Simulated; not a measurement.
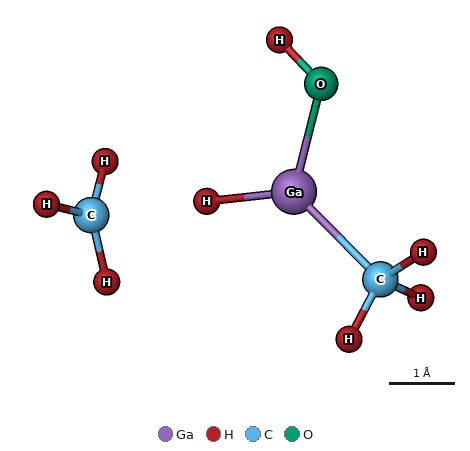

*The input geometry (ball-and-stick view, seen at a tilt). Sticks mark near contacts.*

Molecular dynamics, with input and output: C2H8GaO (part 1 of 3)

- system: C2H8GaO, multiplicity 2
- method: UKS PBE/def2-SVP

It belongs to a series of runs on one base structure; here: dynamics from the highest image of the converged band.

## Log
```
Engine: dft, aarch64-unknown-linux-gnu
Functional definition: PBE
  parameter kappa = 0.804
  parameter beta = 0.06672455060314922
  exchange = pbe_x(kappa = kappa, mu = beta*pi^2/3)
  correlation = pbe_c(beta = beta)
1278 factors; their error is unknown
mean field evaluation 1: about -56586.7327 eV, gradient 6.5e1 eV
mean field evaluation 2: about -56494.1768 eV, gradient 1.4e2 eV
mean field evaluation 4: about -56604.4281 eV, gradient 7.5e0 eV
mean field evaluation 8: about -56604.7427 eV, gradient 1.0e-1 eV
mean field evaluation 16: about -56604.7008 eV, gradient 4.7e-4 eV
mean field -56604.70082417 eV, -2080.1843872440 hartree, gradient 3.4e-5 eV, S^2 0.753674; 0 other end points of the search recorded, 0 dependent functions left out
the calculation of the forces begins
reference -56604.70086796 eV, -2080.1843888532 hartree; 30, 29 occupied and 84, 85 virtual orbitals, 1278 factors
md step     0: t =     0.00 fs  T =   100.0 K  F+E_penalty+E_count = -56604.70082417 eV  E_kin = 0.129260 eV  conserved = -56604.57156417 eV  (31 SCF iters)
these checks for a lower state are left out or cut short: starts, cluster_reference, orbital_swaps, neighbouring_geometries, increment
1278 factors; their error is unknown
mean field -56604.69545399 eV, -2080.1841898937 hartree, gradient 1.0e-5 eV, S^2 0.753707; 0 other end points of the search recorded, 0 dependent functions left out
the calculation of the forces begins
reference -56604.69549779 eV, -2080.1841915033 hartree; 30, 29 occupied and 84, 85 virtual orbitals, 1278 factors
md step     1: t =     0.50 fs  T =    95.9 K  F+E_penalty+E_count = -56604.69545399 eV  E_kin = 0.124017 eV  conserved = -56604.57143688 eV  (33 SCF iters)
[... from here on the SCF iterations and repeated set-up lines of each step are left out, up to the last step ...]
md step     2: t =     1.00 fs  T =    85.2 K  F+E_penalty+E_count = -56604.68124648 eV  E_kin = 0.110102 eV  conserved = -56604.57114463 eV  (33 SCF iters)
md step     3: t =     1.50 fs  T =    71.1 K  F+E_penalty+E_count = -56604.66271879 eV  E_kin = 0.091932 eV  conserved = -56604.57078725 eV  (33 SCF iters)
md step     4: t =     2.00 fs  T =    58.0 K  F+E_penalty+E_count = -56604.64543375 eV  E_kin = 0.074954 eV  conserved = -56604.57047934 eV  (33 SCF iters)
md step     5: t =     2.50 fs  T =    49.4 K  F+E_penalty+E_count = -56604.63421166 eV  E_kin = 0.063899 eV  conserved = -56604.57031290 eV  (28 SCF iters)
md step     6: t =     3.00 fs  T =    47.4 K  F+E_penalty+E_count = -56604.63166501 eV  E_kin = 0.061332 eV  conserved = -56604.57033310 eV  (28 SCF iters)
md step     7: t =     3.50 fs  T =    51.8 K  F+E_penalty+E_count = -56604.63748552 eV  E_kin = 0.066961 eV  conserved = -56604.57052411 eV  (27 SCF iters)
md step     8: t =     4.00 fs  T =    60.2 K  F+E_penalty+E_count = -56604.64868395 eV  E_kin = 0.077865 eV  conserved = -56604.57081849 eV  (27 SCF iters)
md step     9: t =     4.50 fs  T =    69.3 K  F+E_penalty+E_count = -56604.66064840 eV  E_kin = 0.089527 eV  conserved = -56604.57112106 eV  (33 SCF iters)
md step    10: t =     5.00 fs  T =    75.3 K  F+E_penalty+E_count = -56604.66864493 eV  E_kin = 0.097306 eV  conserved = -56604.57133856 eV  (33 SCF iters)
md step    11: t =     5.50 fs  T =    75.7 K  F+E_penalty+E_count = -56604.66930064 eV  E_kin = 0.097898 eV  conserved = -56604.57140308 eV  (33 SCF iters)
md step    12: t =     6.00 fs  T =    69.9 K  F+E_penalty+E_count = -56604.66168031 eV  E_kin = 0.090392 eV  conserved = -56604.57128855 eV  (33 SCF iters)
md step    13: t =     6.50 fs  T =    59.3 K  F+E_penalty+E_count = -56604.64768231 eV  E_kin = 0.076661 eV  conserved = -56604.57102114 eV  (33 SCF iters)
md step    14: t =     7.00 fs  T =    47.1 K  F+E_penalty+E_count = -56604.63159152 eV  E_kin = 0.060910 eV  conserved = -56604.57068135 eV  (33 SCF iters)
md step    15: t =     7.50 fs  T =    37.4 K  F+E_penalty+E_count = -56604.61878062 eV  E_kin = 0.048392 eV  conserved = -56604.57038855 eV  (27 SCF iters)
md step    16: t =     8.00 fs  T =    33.7 K  F+E_penalty+E_count = -56604.61383426 eV  E_kin = 0.043573 eV  conserved = -56604.57026104 eV  (27 SCF iters)
md step    17: t =     8.50 fs  T =    37.4 K  F+E_penalty+E_count = -56604.61873335 eV  E_kin = 0.048373 eV  conserved = -56604.57035989 eV  (28 SCF iters)
md step    18: t =     9.00 fs  T =    47.4 K  F+E_penalty+E_count = -56604.63193068 eV  E_kin = 0.061277 eV  conserved = -56604.57065357 eV  (29 SCF iters)
md step    19: t =     9.50 fs  T =    60.2 K  F+E_penalty+E_count = -56604.64884963 eV  E_kin = 0.077822 eV  conserved = -56604.57102763 eV  (33 SCF iters)
md step    20: t =    10.00 fs  T =    71.4 K  F+E_penalty+E_count = -56604.66363968 eV  E_kin = 0.092299 eV  conserved = -56604.57134053 eV  (32 SCF iters)
md step    21: t =    10.50 fs  T =    77.3 K  F+E_penalty+E_count = -56604.67136536 eV  E_kin = 0.099880 eV  conserved = -56604.57148530 eV  (33 SCF iters)
md step    22: t =    11.00 fs  T =    76.0 K  F+E_penalty+E_count = -56604.66968057 eV  E_kin = 0.098255 eV  conserved = -56604.57142513 eV  (33 SCF iters)
md step    23: t =    11.50 fs  T =    68.3 K  F+E_penalty+E_count = -56604.65942167 eV  E_kin = 0.088223 eV  conserved = -56604.57119878 eV  (33 SCF iters)
md step    24: t =    12.00 fs  T =    56.6 K  F+E_penalty+E_count = -56604.64406079 eV  E_kin = 0.073170 eV  conserved = -56604.57089098 eV  (33 SCF iters)
md step    25: t =    12.50 fs  T =    44.7 K  F+E_penalty+E_count = -56604.62838180 eV  E_kin = 0.057778 eV  conserved = -56604.57060404 eV  (33 SCF iters)
md step    26: t =    13.00 fs  T =    35.9 K  F+E_penalty+E_count = -56604.61687401 eV  E_kin = 0.046450 eV  conserved = -56604.57042431 eV  (28 SCF iters)
md step    27: t =    13.50 fs  T =    32.5 K  F+E_penalty+E_count = -56604.61236993 eV  E_kin = 0.041973 eV  conserved = -56604.57039690 eV  (28 SCF iters)
md step    28: t =    14.00 fs  T =    34.7 K  F+E_penalty+E_count = -56604.61532440 eV  E_kin = 0.044809 eV  conserved = -56604.57051570 eV  (28 SCF iters)
md step    29: t =    14.50 fs  T =    41.1 K  F+E_penalty+E_count = -56604.62389387 eV  E_kin = 0.053162 eV  conserved = -56604.57073198 eV  (28 SCF iters)
md step    30: t =    15.00 fs  T =    49.3 K  F+E_penalty+E_count = -56604.63469441 eV  E_kin = 0.063720 eV  conserved = -56604.57097417 eV  (27 SCF iters)
md step    31: t =    15.50 fs  T =    56.3 K  F+E_penalty+E_count = -56604.64392592 eV  E_kin = 0.072755 eV  conserved = -56604.57117124 eV  (33 SCF iters)
md step    32: t =    16.00 fs  T =    59.8 K  F+E_penalty+E_count = -56604.64850672 eV  E_kin = 0.077238 eV  conserved = -56604.57126861 eV  (32 SCF iters)
md step    33: t =    16.50 fs  T =    58.6 K  F+E_penalty+E_count = -56604.64694986 eV  E_kin = 0.075712 eV  conserved = -56604.57123773 eV  (33 SCF iters)
md step    34: t =    17.00 fs  T =    53.2 K  F+E_penalty+E_count = -56604.63981486 eV  E_kin = 0.068733 eV  conserved = -56604.57108215 eV  (33 SCF iters)
md step    35: t =    17.50 fs  T =    45.5 K  F+E_penalty+E_count = -56604.62963010 eV  E_kin = 0.058788 eV  conserved = -56604.57084197 eV  (33 SCF iters)
md step    36: t =    18.00 fs  T =    38.4 K  F+E_penalty+E_count = -56604.62022609 eV  E_kin = 0.049633 eV  conserved = -56604.57059264 eV  (33 SCF iters)
md step    37: t =    18.50 fs  T =    34.9 K  F+E_penalty+E_count = -56604.61552992 eV  E_kin = 0.045102 eV  conserved = -56604.57042745 eV  (28 SCF iters)
md step    38: t =    19.00 fs  T =    36.9 K  F+E_penalty+E_count = -56604.61810937 eV  E_kin = 0.047687 eV  conserved = -56604.57042205 eV  (28 SCF iters)
md step    39: t =    19.50 fs  T =    44.4 K  F+E_penalty+E_count = -56604.62801743 eV  E_kin = 0.057423 eV  conserved = -56604.57059466 eV  (34 SCF iters)
md step    40: t =    20.00 fs  T =    55.4 K  F+E_penalty+E_count = -56604.64253797 eV  E_kin = 0.071651 eV  conserved = -56604.57088725 eV  (33 SCF iters)
md step    41: t =    20.50 fs  T =    66.5 K  F+E_penalty+E_count = -56604.65709171 eV  E_kin = 0.085904 eV  conserved = -56604.57118766 eV  (32 SCF iters)
md step    42: t =    21.00 fs  T =    73.9 K  F+E_penalty+E_count = -56604.66696067 eV  E_kin = 0.095579 eV  conserved = -56604.57138187 eV  (33 SCF iters)
md step    43: t =    21.50 fs  T =    75.5 K  F+E_penalty+E_count = -56604.66905443 eV  E_kin = 0.097651 eV  conserved = -56604.57140359 eV  (33 SCF iters)
md step    44: t =    22.00 fs  T =    71.0 K  F+E_penalty+E_count = -56604.66296839 eV  E_kin = 0.091717 eV  conserved = -56604.57125127 eV  (33 SCF iters)
md step    45: t =    22.50 fs  T =    61.9 K  F+E_penalty+E_count = -56604.65100397 eV  E_kin = 0.080018 eV  conserved = -56604.57098628 eV  (33 SCF iters)
md step    46: t =    23.00 fs  T =    51.5 K  F+E_penalty+E_count = -56604.63724295 eV  E_kin = 0.066541 eV  conserved = -56604.57070186 eV  (33 SCF iters)
md step    47: t =    23.50 fs  T =    43.0 K  F+E_penalty+E_count = -56604.62610601 eV  E_kin = 0.055617 eV  conserved = -56604.57048897 eV  (28 SCF iters)
md step    48: t =    24.00 fs  T =    39.1 K  F+E_penalty+E_count = -56604.62091684 eV  E_kin = 0.050507 eV  conserved = -56604.57040958 eV  (28 SCF iters)
md step    49: t =    24.50 fs  T =    40.6 K  F+E_penalty+E_count = -56604.62292632 eV  E_kin = 0.052449 eV  conserved = -56604.57047776 eV  (27 SCF iters)
md step    50: t =    25.00 fs  T =    46.7 K  F+E_penalty+E_count = -56604.63107930 eV  E_kin = 0.060420 eV  conserved = -56604.57065972 eV  (28 SCF iters)
md step    51: t =    25.50 fs  T =    55.4 K  F+E_penalty+E_count = -56604.64253424 eV  E_kin = 0.071645 eV  conserved = -56604.57088884 eV  (28 SCF iters)
md step    52: t =    26.00 fs  T =    63.9 K  F+E_penalty+E_count = -56604.65369829 eV  E_kin = 0.082607 eV  conserved = -56604.57109164 eV  (33 SCF iters)
md step    53: t =    26.50 fs  T =    69.8 K  F+E_penalty+E_count = -56604.66138645 eV  E_kin = 0.090175 eV  conserved = -56604.57121103 eV  (33 SCF iters)
md step    54: t =    27.00 fs  T =    71.6 K  F+E_penalty+E_count = -56604.66373267 eV  E_kin = 0.092513 eV  conserved = -56604.57122013 eV  (33 SCF iters)
md step    55: t =    27.50 fs  T =    69.2 K  F+E_penalty+E_count = -56604.66062876 eV  E_kin = 0.089505 eV  conserved = -56604.57112350 eV  (33 SCF iters)
md step    56: t =    28.00 fs  T =    64.0 K  F+E_penalty+E_count = -56604.65365860 eV  E_kin = 0.082708 eV  conserved = -56604.57095048 eV  (33 SCF iters)
md step    57: t =    28.50 fs  T =    57.9 K  F+E_penalty+E_count = -56604.64561821 eV  E_kin = 0.074869 eV  conserved = -56604.57074947 eV  (33 SCF iters)
md step    58: t =    29.00 fs  T =    53.5 K  F+E_penalty+E_count = -56604.63972567 eV  E_kin = 0.069144 eV  conserved = -56604.57058188 eV  (34 SCF iters)
md step    59: t =    29.50 fs  T =    52.7 K  F+E_penalty+E_count = -56604.63862926 eV  E_kin = 0.068118 eV  conserved = -56604.57051160 eV  (34 SCF iters)
md step    60: t =    30.00 fs  T =    56.3 K  F+E_penalty+E_count = -56604.64341664 eV  E_kin = 0.072838 eV  conserved = -56604.57057889 eV  (34 SCF iters)
md step    61: t =    30.50 fs  T =    63.6 K  F+E_penalty+E_count = -56604.65301659 eV  E_kin = 0.082244 eV  conserved = -56604.57077216 eV  (33 SCF iters)
md step    62: t =    31.00 fs  T =    72.2 K  F+E_penalty+E_count = -56604.66440465 eV  E_kin = 0.093382 eV  conserved = -56604.57102257 eV  (32 SCF iters)
md step    63: t =    31.50 fs  T =    79.3 K  F+E_penalty+E_count = -56604.67368517 eV  E_kin = 0.102456 eV  conserved = -56604.57122946 eV  (33 SCF iters)
md step    64: t =    32.00 fs  T =    82.2 K  F+E_penalty+E_count = -56604.67761851 eV  E_kin = 0.106306 eV  conserved = -56604.57131207 eV  (33 SCF iters)
md step    65: t =    32.50 fs  T =    80.2 K  F+E_penalty+E_count = -56604.67485689 eV  E_kin = 0.103609 eV  conserved = -56604.57124809 eV  (33 SCF iters)
md step    66: t =    33.00 fs  T =    73.7 K  F+E_penalty+E_count = -56604.66633257 eV  E_kin = 0.095261 eV  conserved = -56604.57107120 eV  (33 SCF iters)
md step    67: t =    33.50 fs  T =    64.9 K  F+E_penalty+E_count = -56604.65474405 eV  E_kin = 0.083891 eV  conserved = -56604.57085282 eV  (33 SCF iters)
md step    68: t =    34.00 fs  T =    56.3 K  F+E_penalty+E_count = -56604.64346383 eV  E_kin = 0.072796 eV  conserved = -56604.57066775 eV  (33 SCF iters)
md step    69: t =    34.50 fs  T =    50.1 K  F+E_penalty+E_count = -56604.63537407 eV  E_kin = 0.064806 eV  conserved = -56604.57056831 eV  (32 SCF iters)
md step    70: t =    35.00 fs  T =    47.6 K  F+E_penalty+E_count = -56604.63203967 eV  E_kin = 0.061468 eV  conserved = -56604.57057158 eV  (28 SCF iters)
md step    71: t =    35.50 fs  T =    48.6 K  F+E_penalty+E_count = -56604.63342612 eV  E_kin = 0.062766 eV  conserved = -56604.57066042 eV  (28 SCF iters)
md step    72: t =    36.00 fs  T =    52.1 K  F+E_penalty+E_count = -56604.63815448 eV  E_kin = 0.067359 eV  conserved = -56604.57079519 eV  (28 SCF iters)
md step    73: t =    36.50 fs  T =    56.6 K  F+E_penalty+E_count = -56604.64411606 eV  E_kin = 0.073186 eV  conserved = -56604.57093044 eV  (33 SCF iters)
md step    74: t =    37.00 fs  T =    60.5 K  F+E_penalty+E_count = -56604.64918383 eV  E_kin = 0.078153 eV  conserved = -56604.57103088 eV  (33 SCF iters)
md step    75: t =    37.50 fs  T =    62.4 K  F+E_penalty+E_count = -56604.65177562 eV  E_kin = 0.080696 eV  conserved = -56604.57107942 eV  (33 SCF iters)
md step    76: t =    38.00 fs  T =    61.9 K  F+E_penalty+E_count = -56604.65114720 eV  E_kin = 0.080074 eV  conserved = -56604.57107297 eV  (33 SCF iters)
md step    77: t =    38.50 fs  T =    59.1 K  F+E_penalty+E_count = -56604.64745499 eV  E_kin = 0.076440 eV  conserved = -56604.57101513 eV  (33 SCF iters)
md step    78: t =    39.00 fs  T =    54.8 K  F+E_penalty+E_count = -56604.64169431 eV  E_kin = 0.070781 eV  conserved = -56604.57091349 eV  (33 SCF iters)
md step    79: t =    39.50 fs  T =    50.1 K  F+E_penalty+E_count = -56604.63554646 eV  E_kin = 0.064759 eV  conserved = -56604.57078751 eV  (33 SCF iters)
md step    80: t =    40.00 fs  T =    46.7 K  F+E_penalty+E_count = -56604.63103352 eV  E_kin = 0.060357 eV  conserved = -56604.57067654 eV  (34 SCF iters)
md step    81: t =    40.50 fs  T =    45.8 K  F+E_penalty+E_count = -56604.62988758 eV  E_kin = 0.059256 eV  conserved = -56604.57063134 eV  (34 SCF iters)
md step    82: t =    41.00 fs  T =    48.0 K  F+E_penalty+E_count = -56604.63278022 eV  E_kin = 0.062094 eV  conserved = -56604.57068572 eV  (32 SCF iters)
md step    83: t =    41.50 fs  T =    52.6 K  F+E_penalty+E_count = -56604.63883276 eV  E_kin = 0.068003 eV  conserved = -56604.57082957 eV  (33 SCF iters)
md step    84: t =    42.00 fs  T =    57.9 K  F+E_penalty+E_count = -56604.64579993 eV  E_kin = 0.074796 eV  conserved = -56604.57100370 eV  (33 SCF iters)
md step    85: t =    42.50 fs  T =    61.7 K  F+E_penalty+E_count = -56604.65094409 eV  E_kin = 0.079807 eV  conserved = -56604.57113693 eV  (33 SCF iters)
md step    86: t =    43.00 fs  T =    62.6 K  F+E_penalty+E_count = -56604.65213514 eV  E_kin = 0.080956 eV  conserved = -56604.57117907 eV  (33 SCF iters)
md step    87: t =    43.50 fs  T =    60.0 K  F+E_penalty+E_count = -56604.64863764 eV  E_kin = 0.077517 eV  conserved = -56604.57112042 eV  (33 SCF iters)
md step    88: t =    44.00 fs  T =    54.4 K  F+E_penalty+E_count = -56604.64127981 eV  E_kin = 0.070291 eV  conserved = -56604.57098880 eV  (33 SCF iters)
md step    89: t =    44.50 fs  T =    47.4 K  F+E_penalty+E_count = -56604.63204776 eV  E_kin = 0.061216 eV  conserved = -56604.57083152 eV  (33 SCF iters)
md step    90: t =    45.00 fs  T =    40.7 K  F+E_penalty+E_count = -56604.62336130 eV  E_kin = 0.052665 eV  conserved = -56604.57069668 eV  (34 SCF iters)
md step    91: t =    45.50 fs  T =    36.1 K  F+E_penalty+E_count = -56604.61731657 eV  E_kin = 0.046696 eV  conserved = -56604.57062020 eV  (28 SCF iters)
md step    92: t =    46.00 fs  T =    34.4 K  F+E_penalty+E_count = -56604.61511729 eV  E_kin = 0.044501 eV  conserved = -56604.57061660 eV  (28 SCF iters)
md step    93: t =    46.50 fs  T =    35.7 K  F+E_penalty+E_count = -56604.61683571 eV  E_kin = 0.046158 eV  conserved = -56604.57067762 eV  (27 SCF iters)
md step    94: t =    47.00 fs  T =    39.3 K  F+E_penalty+E_count = -56604.62153007 eV  E_kin = 0.050752 eV  conserved = -56604.57077826 eV  (27 SCF iters)
md step    95: t =    47.50 fs  T =    43.9 K  F+E_penalty+E_count = -56604.62762525 eV  E_kin = 0.056737 eV  conserved = -56604.57088868 eV  (27 SCF iters)
md step    96: t =    48.00 fs  T =    48.3 K  F+E_penalty+E_count = -56604.63338043 eV  E_kin = 0.062396 eV  conserved = -56604.57098399 eV  (32 SCF iters)
md step    97: t =    48.50 fs  T =    51.3 K  F+E_penalty+E_count = -56604.63729478 eV  E_kin = 0.066249 eV  conserved = -56604.57104628 eV  (33 SCF iters)
md step    98: t =    49.00 fs  T =    52.1 K  F+E_penalty+E_count = -56604.63841231 eV  E_kin = 0.067352 eV  conserved = -56604.57106043 eV  (33 SCF iters)
```

Cost: the PBE/def2-SVP dynamics run behind this (12 atoms in its input) took 5.4 min of wall time on 4 threads of Arm Neoverse V2, with a peak memory of 0.19 GiB. Command: `dft run input.yaml --threads 4 --pin off --max-ram 5120MiB --backend cpu --events-out ev --progress --plain --runs-dir out`. The host was shared with other jobs. The program was a development build.
